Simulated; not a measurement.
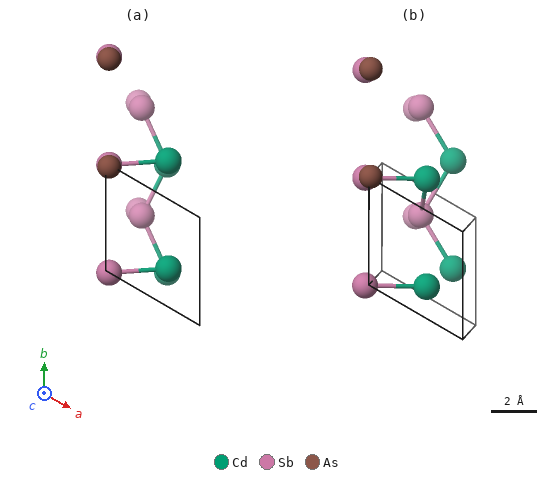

The structure of crystalline Cd₂Sb₃As (built on the Y2Ga3Cu-156 type type) before (left) and after (right) a relaxation, at one scale.

The picture is a ball-and-stick view of the cell of the calculation, repeated 1 × 2 × 1 with one cell outlined, seen along the c axis.

Case: shaken.

These are results of DFT, PBEsol, plane waves, PAW, not measurements. Settings: plane-wave cutoff 420 eV; k-point mesh 6 × 6 × 2; occupations fermi dirac; smearing width 0.05 eV; no spin polarisation; cell and atoms relaxed; force threshold 0.01 eV/Å; at most 120 steps.

### Summarise the run.

The energy falls by 1.482 eV per cell of the calculation in 14 accepted moves (17 points after the start). Largest force component: 2.3 eV/Å at the start, 0.0047 eV/Å at the end. Pressure: 5.63 GPa at the start and 0.00 GPa at the end. The line search rejected the trial step at point 7 of the run, counted from 0. At 2 points the geometry stayed and the basis and grid were re-selected for the new cell (energy shift of 2.8 meV per cell of the calculation at most each time). A Cd atom moves most relative to the cell: 0.74 Å roughly along [3 3 1]. Largest moves by element: Cd 0.74 Å, Sb 0.51 Å, As 0.23 Å. Cell: a 4.860 → 4.846 Å (−0.3 %), b 4.816 → 4.829 Å (+0.3 %), c 8.813 → 9.118 Å (+3.5 %), α 90.9° → 99.1°, β 90.4° → 92.8°, γ 120.2° → 119.8°. Volume +1.5 %. Near-neighbour distances that change, for instance: Cd–Sb 4.347 → 3.291 Å, Cd–Sb 4.241 → 3.239 Å, As–Sb 2.394 → 2.812 Å, As–Sb 3.168 → 2.801 Å. New near contacts form, among them: Cd–Sb (4.24 → 3.24 Å), Cd–Sb (4.35 → 3.29 Å). Bond angles that change, for instance: Sb–As–Sb 103.9° → 120.4°, As–Sb–As 103.9° → 120.4°, Sb–Cd–Sb 129.2° → 118.3°. The space group stays P1 (No. 1). Cost: 4.5 min on 2 threads of AMD EPYC 7R43 64-Core Processor (Zen 3), on a shared host, peak memory 0.72 GiB.
